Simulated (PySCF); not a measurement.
## Electronic structure of C$_{4}$H$_{10}$F$_{2}$SSi (SMILES CCSC[SiH2]C(F)F) in real space

The calculation's input:

```
{"job": {"kind": "nmr", "xc": "PBE0", "basis": "pcSseg-1"}, "charge": 0, "multiplicity": 1}
C      3.002575     0.003678    -0.237408
C      2.280446    -0.796273     0.829389
S      0.818312     0.068221     1.510947
C     -0.329116    -0.074128     0.097907
Si    -2.035614     0.565627     0.622413
C     -3.164355     0.378119    -0.944083
F     -3.208921    -0.921939    -1.352394
F     -2.650232     1.080922    -1.993169
H      3.912917    -0.514550    -0.532975
H      2.380290     0.130449    -1.120496
H      3.268256     0.986480     0.145054
H      2.923523    -0.957044     1.694051
H      1.942856    -1.761953     0.451417
H      0.076021     0.507184    -0.730761
H     -0.365705    -1.125068    -0.192637
H     -2.640271    -0.262314     1.663749
H     -2.016329     1.991194     0.943346
H     -4.203413     0.707711    -0.819298
```

Run with:

```sh
OMP_NUM_THREADS=1 python probes_run.py task.json out
```

Geometry: GFN2-xTB.

Method: PySCF, PBE0/pcSseg-1, SCF density, gas phase, non-relativistic.

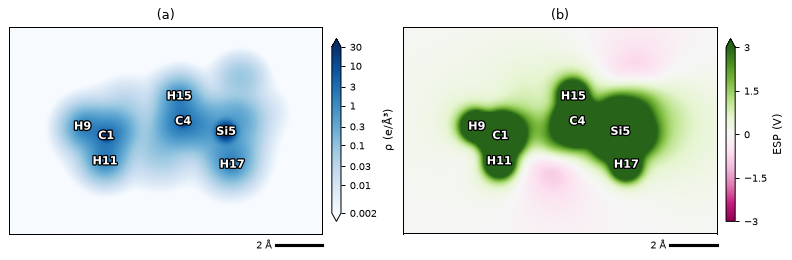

Figure 1. (a) total electron density; (b) molecular electrostatic potential on the plane of atoms H9, C1 and H11.

**What does the map show?**

The plane passes through C, Si and H nuclei.
C–Si (1.90 Å): the density is about 0.92 e/Å³ at the midpoint.
C–H (1.09 Å): ρ is about 2 e/Å³ halfway.
Si–H (1.46 Å): ρ at the midpoint is about 0.82 e/Å³.
In this plane, outside the dense part of the molecule, the potential is most negative (−0.9 V) near S3, which lies off the plane.

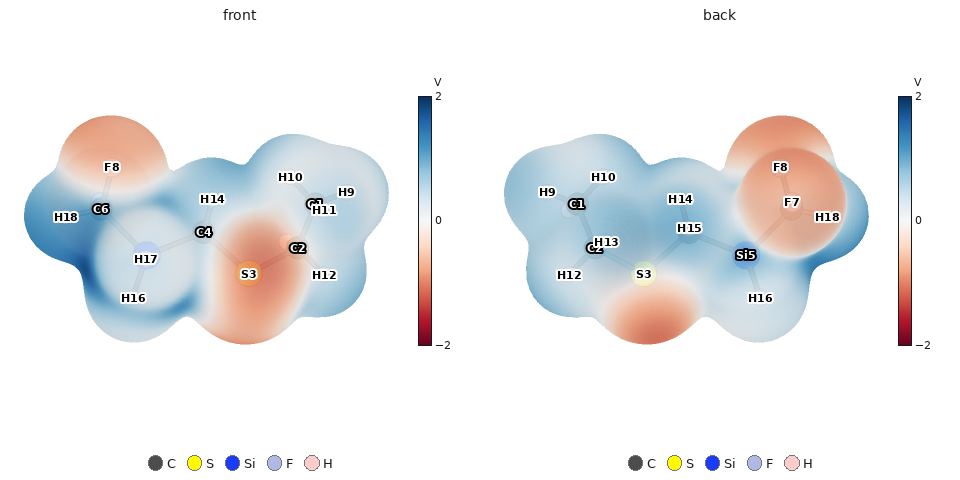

Figure 2. The molecular electrostatic potential painted on the density surface at 0.002 e/bohr³, seen from the front and from behind; red is negative and blue positive.

**Where is the surface potential most negative and most positive?**

The most negative region (about −1.1 V) lies over S3, the most positive (about +1.6 V) over Si5.

Time and hardware: the PBE0/pcSseg-1 NMR shielding run behind this (18 atoms in its input) needed 44 s on one thread of Arm Neoverse V1, with a peak memory of 0.92 GiB. The host was shared with other jobs.
